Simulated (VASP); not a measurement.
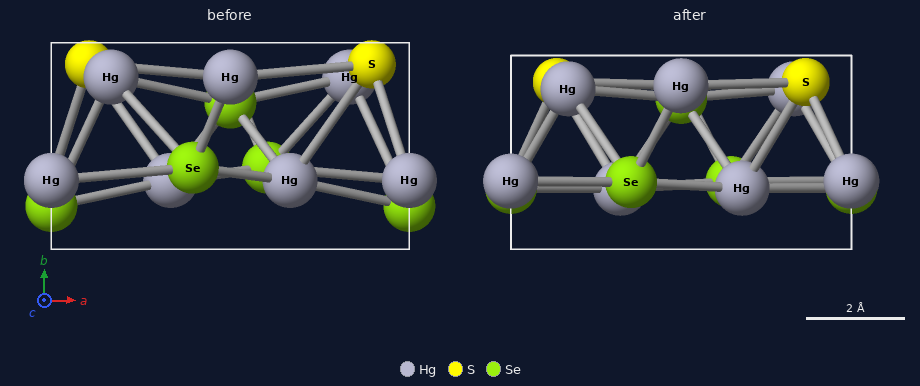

The structure of solid Hg$_{3}$Se$_{2}$S (a generated structure, set up in P2) before (left) and after (right) a relaxation, at one scale.

The picture is a ball-and-stick view of the cell of the calculation, reduced to other axes, seen along the c axis. Lengths and directions refer to the drawn axes.

The run lets cell and atoms move.

Level of theory: Kohn-Sham DFT of a periodic cell, PBE with D3(BJ), VASP PAW PBE potentials, recommended in VASP.

Input file:
```
SYSTEM = Hg3Se2S
PREC     = Accurate       ! precision mode
ENCUT    = 600            ! plane-wave cutoff, eV
EDIFF    = 1E-6           ! SCF threshold, eV
ISMEAR   = 0              ! smearing method
SIGMA    = 0.03           ! smearing width, eV
LREAL    = .FALSE.        ! projectors in reciprocal space
LASPH    = .TRUE.         ! aspherical terms in the spheres
NELM     = 80             ! most SCF steps
ALGO     = Normal         ! electronic algorithm
ISIF     = 3              ! what is computed and relaxed
LWAVE    = .FALSE.        ! write WAVECAR
LCHARG   = .FALSE.        ! write CHGCAR
GGA      = PE             ! functional
IVDW     = 12             ! dispersion correction
IBRION   = 2              ! ionic algorithm
NSW      = 90             ! ionic steps
EDIFFG   = -0.01          ! ionic threshold
KPAR     = 4
```

Run as
```bash
cat potpaw_PBE.64/Hg/POTCAR potpaw_PBE.64/S/POTCAR potpaw_PBE.64/Se/POTCAR > POTCAR
mpirun -np 4 vasp_std > vasp.out
```

Q: Summarise the run.

A: The run was cut off at its time limit before the relaxation converged, so the last structure is only a point on the way. Over 18 geometry steps the energy falls by 121 meV per atom. Largest force component: 1.5 eV/Å at the start, 0.051 eV/Å at the end. The pressure goes from −0.34 to 0.49 GPa. A Se atom moves most relative to the cell: 0.42 Å along +b. Largest moves by element: Se 0.42 Å, S 0.24 Å, Hg 0.13 Å. Cell: a 7.326 → 6.967 Å (−4.9 %), b 4.230 → 3.966 Å (−6.2 %), c 9.700 → 9.819 Å (+1.2 %), β 90.0° → 90.2°. Volume −9.7 %. Some distances before and after: Hg–Se 3.325 → 2.855 Å, Hg–Se 3.325 → 2.943 Å, Hg–S 3.325 → 2.980 Å, Hg–Se 3.325 → 2.992 Å. Among the angles between lasting bonds that change: Hg–Se–Hg 159.8° → 179.7°, Hg–Se–Hg 159.8° → 174.3°, Se–Hg–Se 74.0° → 87.3°. The space group stays P2 (No. 3).

Cost: the PBE+D3(BJ) cell relaxation behind this (12 atoms in its input) was stopped at its time limit after 50 min of wall time on 4 MPI ranks of Intel Xeon Platinum 8488C (Sapphire Rapids). The host was shared, so the time is rough.
